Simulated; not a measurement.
**Molecular dynamics, with input and output: AlH₅O (part 1 of 3)**

System: AlH₅O.
Method: RKS PBE0/def2-SVP.

It belongs to a series of runs on one base structure; here: dynamics from the highest image of the converged band.

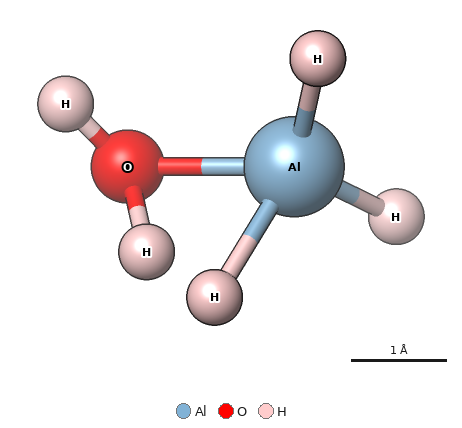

**Figure 1.** The starting structure (ball-and-stick view, seen at a tilt). Sticks mark near contacts. Bond lengths as drawn: Al–H 1.58 to 1.79 Å, Al–O 1.88 Å and H–O 0.96 to 1.25 Å.

**Input**
```yaml
crystal:
  periodic: [false, false, false]
  atoms:
    - { symbol: Al, position_ang: [0.012328, 0.228723, 0.00832] }
    - { symbol: O, position_ang: [-0.008255, -0.014052, 1.868022] }
    - { symbol: H, position_ang: [-0.797515, -0.300504, 2.342617] }
    - { symbol: H, position_ang: [1.405918, -0.10636, -0.660576] }
    - { symbol: H, position_ang: [-1.405898, -0.015535, -0.662964] }
    - { symbol: H, position_ang: [0.05144, 1.861762, 0.73016] }
    - { symbol: H, position_ang: [-0.019518, 1.193269, 1.53032] }
basis:
  gaussian: { orbitals: def2-SVP }
hamiltonian:
  xc: pbe0
md:
  timestep: 0.5
  n_steps: 200
  ensemble: nve
  temperature: 300.0
  initial_velocities: maxwell_boltzmann
  seed: 9138
```

Machine: 1 thread of Arm Neoverse V2, 24 GiB of memory available, shared host.

Run as:
```bash
dft run input.yaml --threads 1 --pin off --max-ram 2048MiB --backend cpu --events-out ev --progress --plain --runs-dir out
```

**What the program printed**
```
Engine: dft, aarch64-unknown-linux-gnu
Functional definition: PBE0
  parameter a = 0.25
  parameter kappa = 0.804
  parameter beta = 0.06672455060314922
  exchange = (1 - a)*pbe_x(kappa = kappa, mu = beta*pi^2/3) + a*exact_x
  correlation = pbe_c(beta = beta)
587 factors; integrals over basis functions are off by at most 3.7e-4 eV
mean field evaluation 1: about -8712.1372 eV, gradient 4.3e1 eV
mean field evaluation 2: about -8705.7869 eV, gradient 7.2e1 eV
mean field evaluation 4: about -8715.4562 eV, gradient 6.0e-1 eV
mean field evaluation 8: about -8715.4570 eV, gradient 2.5e-3 eV
mean field -8715.45698294 eV, -320.2871365740 hartree, gradient 5.8e-5 eV, S^2 0.000000; 0 other end points of the search recorded, 0 dependent functions left out
the calculation of the forces begins
reference -8715.45700990 eV, -320.2871375649 hartree; 13, 13 occupied and 44, 44 virtual orbitals, 587 factors
md step     0: t =     0.00 fs  T =   300.0 K  F+E_penalty+E_count = -8715.45698294 eV  E_kin = 0.193890 eV  conserved = -8715.26309294 eV  (20 SCF iters)
these checks for a lower state are left out or cut short: starts, cluster_reference, orbital_swaps, neighbouring_geometries, increment
587 factors; integrals over basis functions are off by at most 3.9e-4 eV
mean field evaluation 16: about -8715.4554 eV, gradient 2.7e-5 eV
mean field -8715.45544244 eV, -320.2870799616 hartree, gradient 3.0e-5 eV, S^2 0.000000; 0 other end points of the search recorded, 0 dependent functions left out
the calculation of the forces begins
reference -8715.45546937 eV, -320.2870809513 hartree; 13, 13 occupied and 44, 44 virtual orbitals, 587 factors
md step     1: t =     0.50 fs  T =   297.7 K  F+E_penalty+E_count = -8715.45544244 eV  E_kin = 0.192373 eV  conserved = -8715.26306990 eV  (21 SCF iters)
[... from here on the SCF iterations and repeated set-up lines of each step are left out, up to the last step ...]
md step     2: t =     1.00 fs  T =   291.1 K  F+E_penalty+E_count = -8715.45114120 eV  E_kin = 0.188138 eV  conserved = -8715.26300353 eV  (21 SCF iters)
md step     3: t =     1.50 fs  T =   281.9 K  F+E_penalty+E_count = -8715.44513653 eV  E_kin = 0.182222 eV  conserved = -8715.26291429 eV  (22 SCF iters)
md step     4: t =     2.00 fs  T =   272.4 K  F+E_penalty+E_count = -8715.43885629 eV  E_kin = 0.176033 eV  conserved = -8715.26282354 eV  (22 SCF iters)
md step     5: t =     2.50 fs  T =   264.6 K  F+E_penalty+E_count = -8715.43376026 eV  E_kin = 0.171013 eV  conserved = -8715.26274752 eV  (22 SCF iters)
md step     6: t =     3.00 fs  T =   260.5 K  F+E_penalty+E_count = -8715.43108623 eV  E_kin = 0.168393 eV  conserved = -8715.26269324 eV  (22 SCF iters)
md step     7: t =     3.50 fs  T =   261.6 K  F+E_penalty+E_count = -8715.43174159 eV  E_kin = 0.169083 eV  conserved = -8715.26265873 eV  (22 SCF iters)
md step     8: t =     4.00 fs  T =   268.8 K  F+E_penalty+E_count = -8715.43633648 eV  E_kin = 0.173699 eV  conserved = -8715.26263765 eV  (21 SCF iters)
md step     9: t =     4.50 fs  T =   282.6 K  F+E_penalty+E_count = -8715.44528916 eV  E_kin = 0.182662 eV  conserved = -8715.26262690 eV  (21 SCF iters)
md step    10: t =     5.00 fs  T =   303.6 K  F+E_penalty+E_count = -8715.45888412 eV  E_kin = 0.196249 eV  conserved = -8715.26263537 eV  (21 SCF iters)
md step    11: t =     5.50 fs  T =   331.8 K  F+E_penalty+E_count = -8715.47715341 eV  E_kin = 0.214465 eV  conserved = -8715.26268858 eV  (21 SCF iters)
md step    12: t =     6.00 fs  T =   366.2 K  F+E_penalty+E_count = -8715.49952199 eV  E_kin = 0.236700 eV  conserved = -8715.26282229 eV  (21 SCF iters)
md step    13: t =     6.50 fs  T =   404.2 K  F+E_penalty+E_count = -8715.52432307 eV  E_kin = 0.261262 eV  conserved = -8715.26306132 eV  (21 SCF iters)
md step    14: t =     7.00 fs  T =   441.2 K  F+E_penalty+E_count = -8715.54850832 eV  E_kin = 0.285123 eV  conserved = -8715.26338533 eV  (21 SCF iters)
md step    15: t =     7.50 fs  T =   470.9 K  F+E_penalty+E_count = -8715.56805157 eV  E_kin = 0.304357 eV  conserved = -8715.26369453 eV  (21 SCF iters)
md step    16: t =     8.00 fs  T =   488.5 K  F+E_penalty+E_count = -8715.57949614 eV  E_kin = 0.315687 eV  conserved = -8715.26380891 eV  (21 SCF iters)
md step    17: t =     8.50 fs  T =   493.6 K  F+E_penalty+E_count = -8715.58254286 eV  E_kin = 0.318989 eV  conserved = -8715.26355393 eV  (21 SCF iters)
md step    18: t =     9.00 fs  T =   494.2 K  F+E_penalty+E_count = -8715.58231586 eV  E_kin = 0.319370 eV  conserved = -8715.26294595 eV  (22 SCF iters)
md step    19: t =     9.50 fs  T =   505.0 K  F+E_penalty+E_count = -8715.58868113 eV  E_kin = 0.326351 eV  conserved = -8715.26233011 eV  (20 SCF iters)
md step    20: t =    10.00 fs  T =   539.6 K  F+E_penalty+E_count = -8715.61096608 eV  E_kin = 0.348764 eV  conserved = -8715.26220211 eV  (22 SCF iters)
md step    21: t =    10.50 fs  T =   600.6 K  F+E_penalty+E_count = -8715.65088607 eV  E_kin = 0.388138 eV  conserved = -8715.26274855 eV  (22 SCF iters)
md step    22: t =    11.00 fs  T =   675.3 K  F+E_penalty+E_count = -8715.70005280 eV  E_kin = 0.436423 eV  conserved = -8715.26362938 eV  (21 SCF iters)
md step    23: t =    11.50 fs  T =   743.7 K  F+E_penalty+E_count = -8715.74495624 eV  E_kin = 0.480656 eV  conserved = -8715.26430057 eV  (21 SCF iters)
md step    24: t =    12.00 fs  T =   789.9 K  F+E_penalty+E_count = -8715.77498549 eV  E_kin = 0.510529 eV  conserved = -8715.26445647 eV  (22 SCF iters)
md step    25: t =    12.50 fs  T =   809.4 K  F+E_penalty+E_count = -8715.78722046 eV  E_kin = 0.523085 eV  conserved = -8715.26413569 eV  (22 SCF iters)
md step    26: t =    13.00 fs  T =   808.6 K  F+E_penalty+E_count = -8715.78617114 eV  E_kin = 0.522615 eV  conserved = -8715.26355650 eV  (22 SCF iters)
md step    27: t =    13.50 fs  T =   801.0 K  F+E_penalty+E_count = -8715.78061524 eV  E_kin = 0.517670 eV  conserved = -8715.26294531 eV  (22 SCF iters)
md step    28: t =    14.00 fs  T =   800.9 K  F+E_penalty+E_count = -8715.78006603 eV  E_kin = 0.517596 eV  conserved = -8715.26246988 eV  (21 SCF iters)
md step    29: t =    14.50 fs  T =   819.7 K  F+E_penalty+E_count = -8715.79202356 eV  E_kin = 0.529783 eV  conserved = -8715.26224089 eV  (20 SCF iters)
md step    30: t =    15.00 fs  T =   863.0 K  F+E_penalty+E_count = -8715.82011477 eV  E_kin = 0.557787 eV  conserved = -8715.26232781 eV  (19 SCF iters)
md step    31: t =    15.50 fs  T =   928.7 K  F+E_penalty+E_count = -8715.86295804 eV  E_kin = 0.600199 eV  conserved = -8715.26275951 eV  (21 SCF iters)
md step    32: t =    16.00 fs  T =  1006.2 K  F+E_penalty+E_count = -8715.91379032 eV  E_kin = 0.650295 eV  conserved = -8715.26349498 eV  (20 SCF iters)
md step    33: t =    16.50 fs  T =  1078.4 K  F+E_penalty+E_count = -8715.96130455 eV  E_kin = 0.696939 eV  conserved = -8715.26436569 eV  (19 SCF iters)
md step    34: t =    17.00 fs  T =  1125.7 K  F+E_penalty+E_count = -8715.99253709 eV  E_kin = 0.727520 eV  conserved = -8715.26501672 eV  (21 SCF iters)
md step    35: t =    17.50 fs  T =  1134.9 K  F+E_penalty+E_count = -8715.99848021 eV  E_kin = 0.733515 eV  conserved = -8715.26496500 eV  (21 SCF iters)
md step    36: t =    18.00 fs  T =  1109.7 K  F+E_penalty+E_count = -8715.98113890 eV  E_kin = 0.717190 eV  conserved = -8715.26394915 eV  (21 SCF iters)
md step    37: t =    18.50 fs  T =  1074.1 K  F+E_penalty+E_count = -8715.95663924 eV  E_kin = 0.694182 eV  conserved = -8715.26245700 eV  (20 SCF iters)
md step    38: t =    19.00 fs  T =  1060.9 K  F+E_penalty+E_count = -8715.94731662 eV  E_kin = 0.685645 eV  conserved = -8715.26167177 eV  (21 SCF iters)
md step    39: t =    19.50 fs  T =  1086.6 K  F+E_penalty+E_count = -8715.96462758 eV  E_kin = 0.702289 eV  conserved = -8715.26233868 eV  (21 SCF iters)
md step    40: t =    20.00 fs  T =  1137.2 K  F+E_penalty+E_count = -8715.99881193 eV  E_kin = 0.734954 eV  conserved = -8715.26385818 eV  (21 SCF iters)
md step    41: t =    20.50 fs  T =  1179.5 K  F+E_penalty+E_count = -8716.02734188 eV  E_kin = 0.762337 eV  conserved = -8715.26500460 eV  (21 SCF iters)
md step    42: t =    21.00 fs  T =  1187.4 K  F+E_penalty+E_count = -8716.03257227 eV  E_kin = 0.767418 eV  conserved = -8715.26515426 eV  (21 SCF iters)
md step    43: t =    21.50 fs  T =  1155.8 K  F+E_penalty+E_count = -8716.01150577 eV  E_kin = 0.747003 eV  conserved = -8715.26450319 eV  (21 SCF iters)
md step    44: t =    22.00 fs  T =  1098.7 K  F+E_penalty+E_count = -8715.97363686 eV  E_kin = 0.710080 eV  conserved = -8715.26355657 eV  (21 SCF iters)
md step    45: t =    22.50 fs  T =  1038.0 K  F+E_penalty+E_count = -8715.93355377 eV  E_kin = 0.670828 eV  conserved = -8715.26272607 eV  (21 SCF iters)
md step    46: t =    23.00 fs  T =   993.6 K  F+E_penalty+E_count = -8715.90441772 eV  E_kin = 0.642186 eV  conserved = -8715.26223123 eV  (21 SCF iters)
md step    47: t =    23.50 fs  T =   978.0 K  F+E_penalty+E_count = -8715.89421990 eV  E_kin = 0.632071 eV  conserved = -8715.26214875 eV  (21 SCF iters)
md step    48: t =    24.00 fs  T =   993.1 K  F+E_penalty+E_count = -8715.90433724 eV  E_kin = 0.641863 eV  conserved = -8715.26247406 eV  (21 SCF iters)
md step    49: t =    24.50 fs  T =  1031.1 K  F+E_penalty+E_count = -8715.92953005 eV  E_kin = 0.666382 eV  conserved = -8715.26314776 eV  (21 SCF iters)
md step    50: t =    25.00 fs  T =  1075.3 K  F+E_penalty+E_count = -8715.95899802 eV  E_kin = 0.694968 eV  conserved = -8715.26402967 eV  (21 SCF iters)
md step    51: t =    25.50 fs  T =  1104.8 K  F+E_penalty+E_count = -8715.97885105 eV  E_kin = 0.714017 eV  conserved = -8715.26483366 eV  (21 SCF iters)
md step    52: t =    26.00 fs  T =  1101.2 K  F+E_penalty+E_count = -8715.97682094 eV  E_kin = 0.711711 eV  conserved = -8715.26510993 eV  (21 SCF iters)
md step    53: t =    26.50 fs  T =  1059.4 K  F+E_penalty+E_count = -8715.94911991 eV  E_kin = 0.684660 eV  conserved = -8715.26445957 eV  (20 SCF iters)
md step    54: t =    27.00 fs  T =   994.7 K  F+E_penalty+E_count = -8715.90589986 eV  E_kin = 0.642856 eV  conserved = -8715.26304375 eV  (21 SCF iters)
md step    55: t =    27.50 fs  T =   938.1 K  F+E_penalty+E_count = -8715.86812507 eV  E_kin = 0.606269 eV  conserved = -8715.26185586 eV  (21 SCF iters)
md step    56: t =    28.00 fs  T =   914.5 K  F+E_penalty+E_count = -8715.85296179 eV  E_kin = 0.591013 eV  conserved = -8715.26194914 eV  (21 SCF iters)
md step    57: t =    28.50 fs  T =   921.9 K  F+E_penalty+E_count = -8715.85903609 eV  E_kin = 0.595816 eV  conserved = -8715.26322027 eV  (21 SCF iters)
md step    58: t =    29.00 fs  T =   933.5 K  F+E_penalty+E_count = -8715.86787962 eV  E_kin = 0.603353 eV  conserved = -8715.26452689 eV  (21 SCF iters)
md step    59: t =    29.50 fs  T =   920.7 K  F+E_penalty+E_count = -8715.86000073 eV  E_kin = 0.595037 eV  conserved = -8715.26496327 eV  (20 SCF iters)
md step    60: t =    30.00 fs  T =   872.4 K  F+E_penalty+E_count = -8715.82835097 eV  E_kin = 0.563856 eV  conserved = -8715.26449540 eV  (21 SCF iters)
md step    61: t =    30.50 fs  T =   798.4 K  F+E_penalty+E_count = -8715.77958630 eV  E_kin = 0.515989 eV  conserved = -8715.26359753 eV  (22 SCF iters)
md step    62: t =    31.00 fs  T =   718.9 K  F+E_penalty+E_count = -8715.72738888 eV  E_kin = 0.464647 eV  conserved = -8715.26274231 eV  (22 SCF iters)
md step    63: t =    31.50 fs  T =   654.5 K  F+E_penalty+E_count = -8715.68520223 eV  E_kin = 0.423005 eV  conserved = -8715.26219762 eV  (22 SCF iters)
md step    64: t =    32.00 fs  T =   618.5 K  F+E_penalty+E_count = -8715.66179889 eV  E_kin = 0.399749 eV  conserved = -8715.26204956 eV  (21 SCF iters)
md step    65: t =    32.50 fs  T =   614.8 K  F+E_penalty+E_count = -8715.65965161 eV  E_kin = 0.397362 eV  conserved = -8715.26228936 eV  (22 SCF iters)
md step    66: t =    33.00 fs  T =   637.6 K  F+E_penalty+E_count = -8715.67494593 eV  E_kin = 0.412076 eV  conserved = -8715.26286980 eV  (22 SCF iters)
md step    67: t =    33.50 fs  T =   672.6 K  F+E_penalty+E_count = -8715.69841242 eV  E_kin = 0.434716 eV  conserved = -8715.26369651 eV  (22 SCF iters)
md step    68: t =    34.00 fs  T =   700.2 K  F+E_penalty+E_count = -8715.71709776 eV  E_kin = 0.452543 eV  conserved = -8715.26455471 eV  (22 SCF iters)
md step    69: t =    34.50 fs  T =   701.0 K  F+E_penalty+E_count = -8715.71806704 eV  E_kin = 0.453026 eV  conserved = -8715.26504118 eV  (22 SCF iters)
md step    70: t =    35.00 fs  T =   665.4 K  F+E_penalty+E_count = -8715.69474230 eV  E_kin = 0.430063 eV  conserved = -8715.26467916 eV  (22 SCF iters)
md step    71: t =    35.50 fs  T =   603.9 K  F+E_penalty+E_count = -8715.65369533 eV  E_kin = 0.390314 eV  conserved = -8715.26338174 eV  (21 SCF iters)
md step    72: t =    36.00 fs  T =   546.3 K  F+E_penalty+E_count = -8715.61501061 eV  E_kin = 0.353068 eV  conserved = -8715.26194286 eV  (22 SCF iters)
md step    73: t =    36.50 fs  T =   523.6 K  F+E_penalty+E_count = -8715.60003807 eV  E_kin = 0.338426 eV  conserved = -8715.26161220 eV  (21 SCF iters)
md step    74: t =    37.00 fs  T =   542.8 K  F+E_penalty+E_count = -8715.61353682 eV  E_kin = 0.350808 eV  conserved = -8715.26272840 eV  (21 SCF iters)
md step    75: t =    37.50 fs  T =   579.8 K  F+E_penalty+E_count = -8715.63899159 eV  E_kin = 0.374724 eV  conserved = -8715.26426790 eV  (22 SCF iters)
md step    76: t =    38.00 fs  T =   600.4 K  F+E_penalty+E_count = -8715.65306453 eV  E_kin = 0.388015 eV  conserved = -8715.26504944 eV  (21 SCF iters)
md step    77: t =    38.50 fs  T =   585.2 K  F+E_penalty+E_count = -8715.64298032 eV  E_kin = 0.378198 eV  conserved = -8715.26478197 eV  (22 SCF iters)
md step    78: t =    39.00 fs  T =   538.2 K  F+E_penalty+E_count = -8715.61171067 eV  E_kin = 0.347806 eV  conserved = -8715.26390429 eV  (22 SCF iters)
md step    79: t =    39.50 fs  T =   478.3 K  F+E_penalty+E_count = -8715.57209240 eV  E_kin = 0.309116 eV  conserved = -8715.26297683 eV  (21 SCF iters)
md step    80: t =    40.00 fs  T =   427.1 K  F+E_penalty+E_count = -8715.53837319 eV  E_kin = 0.276025 eV  conserved = -8715.26234818 eV  (22 SCF iters)
md step    81: t =    40.50 fs  T =   399.8 K  F+E_penalty+E_count = -8715.52052513 eV  E_kin = 0.258392 eV  conserved = -8715.26213358 eV  (20 SCF iters)
md step    82: t =    41.00 fs  T =   401.9 K  F+E_penalty+E_count = -8715.52207844 eV  E_kin = 0.259761 eV  conserved = -8715.26231793 eV  (22 SCF iters)
md step    83: t =    41.50 fs  T =   429.1 K  F+E_penalty+E_count = -8715.54014417 eV  E_kin = 0.277301 eV  conserved = -8715.26284333 eV  (21 SCF iters)
md step    84: t =    42.00 fs  T =   468.4 K  F+E_penalty+E_count = -8715.56636550 eV  E_kin = 0.302748 eV  conserved = -8715.26361789 eV  (21 SCF iters)
md step    85: t =    42.50 fs  T =   501.6 K  F+E_penalty+E_count = -8715.58863929 eV  E_kin = 0.324195 eV  conserved = -8715.26444419 eV  (21 SCF iters)
md step    86: t =    43.00 fs  T =   510.0 K  F+E_penalty+E_count = -8715.59456196 eV  E_kin = 0.329620 eV  conserved = -8715.26494179 eV  (21 SCF iters)
md step    87: t =    43.50 fs  T =   484.0 K  F+E_penalty+E_count = -8715.57743929 eV  E_kin = 0.312794 eV  conserved = -8715.26464565 eV  (21 SCF iters)
md step    88: t =    44.00 fs  T =   432.4 K  F+E_penalty+E_count = -8715.54292880 eV  E_kin = 0.279480 eV  conserved = -8715.26344879 eV  (21 SCF iters)
md step    89: t =    44.50 fs  T =   383.1 K  F+E_penalty+E_count = -8715.50971291 eV  E_kin = 0.247621 eV  conserved = -8715.26209196 eV  (21 SCF iters)
md step    90: t =    45.00 fs  T =   365.5 K  F+E_penalty+E_count = -8715.49800684 eV  E_kin = 0.236226 eV  conserved = -8715.26178088 eV  (21 SCF iters)
md step    91: t =    45.50 fs  T =   386.0 K  F+E_penalty+E_count = -8715.51232051 eV  E_kin = 0.249460 eV  conserved = -8715.26286026 eV  (21 SCF iters)
md step    92: t =    46.00 fs  T =   421.5 K  F+E_penalty+E_count = -8715.53673464 eV  E_kin = 0.272398 eV  conserved = -8715.26433675 eV  (21 SCF iters)
md step    93: t =    46.50 fs  T =   439.3 K  F+E_penalty+E_count = -8715.54895126 eV  E_kin = 0.283904 eV  conserved = -8715.26504774 eV  (21 SCF iters)
md step    94: t =    47.00 fs  T =   421.8 K  F+E_penalty+E_count = -8715.53736168 eV  E_kin = 0.272639 eV  conserved = -8715.26472247 eV  (21 SCF iters)
md step    95: t =    47.50 fs  T =   374.5 K  F+E_penalty+E_count = -8715.50587027 eV  E_kin = 0.242036 eV  conserved = -8715.26383386 eV  (21 SCF iters)
md step    96: t =    48.00 fs  T =   316.5 K  F+E_penalty+E_count = -8715.46750504 eV  E_kin = 0.204547 eV  conserved = -8715.26295769 eV  (21 SCF iters)
md step    97: t =    48.50 fs  T =   268.2 K  F+E_penalty+E_count = -8715.43574233 eV  E_kin = 0.173329 eV  conserved = -8715.26241369 eV  (21 SCF iters)
md step    98: t =    49.00 fs  T =   242.9 K  F+E_penalty+E_count = -8715.41927053 eV  E_kin = 0.157014 eV  conserved = -8715.26225630 eV  (21 SCF iters)
md step    99: t =    49.50 fs  T =   245.0 K  F+E_penalty+E_count = -8715.42073959 eV  E_kin = 0.158319 eV  conserved = -8715.26242087 eV  (21 SCF iters)
md step   100: t =    50.00 fs  T =   270.3 K  F+E_penalty+E_count = -8715.43753963 eV  E_kin = 0.174701 eV  conserved = -8715.26283888 eV  (21 SCF iters)
md step   101: t =    50.50 fs  T =   308.6 K  F+E_penalty+E_count = -8715.46291038 eV  E_kin = 0.199462 eV  conserved = -8715.26344849 eV  (21 SCF iters)
md step   102: t =    51.00 fs  T =   345.1 K  F+E_penalty+E_count = -8715.48717312 eV  E_kin = 0.223059 eV  conserved = -8715.26411413 eV  (21 SCF iters)
md step   103: t =    51.50 fs  T =   364.6 K  F+E_penalty+E_count = -8715.50015777 eV  E_kin = 0.235614 eV  conserved = -8715.26454340 eV  (22 SCF iters)
md step   104: t =    52.00 fs  T =   358.2 K  F+E_penalty+E_count = -8715.49583628 eV  E_kin = 0.231487 eV  conserved = -8715.26434881 eV  (21 SCF iters)
md step   105: t =    52.50 fs  T =   331.9 K  F+E_penalty+E_count = -8715.47790202 eV  E_kin = 0.214512 eV  conserved = -8715.26339022 eV  (21 SCF iters)
md step   106: t =    53.00 fs  T =   307.8 K  F+E_penalty+E_count = -8715.46115038 eV  E_kin = 0.198948 eV  conserved = -8715.26220278 eV  (21 SCF iters)
md step   107: t =    53.50 fs  T =   311.5 K  F+E_penalty+E_count = -8715.46309969 eV  E_kin = 0.201299 eV  conserved = -8715.26180110 eV  (19 SCF iters)
```

Run time: the PBE0/def2-SVP dynamics run behind this (7 atoms in its input) took 3.2 min of wall time on one thread of Arm Neoverse V2. The machine was shared, and the program was a development build.
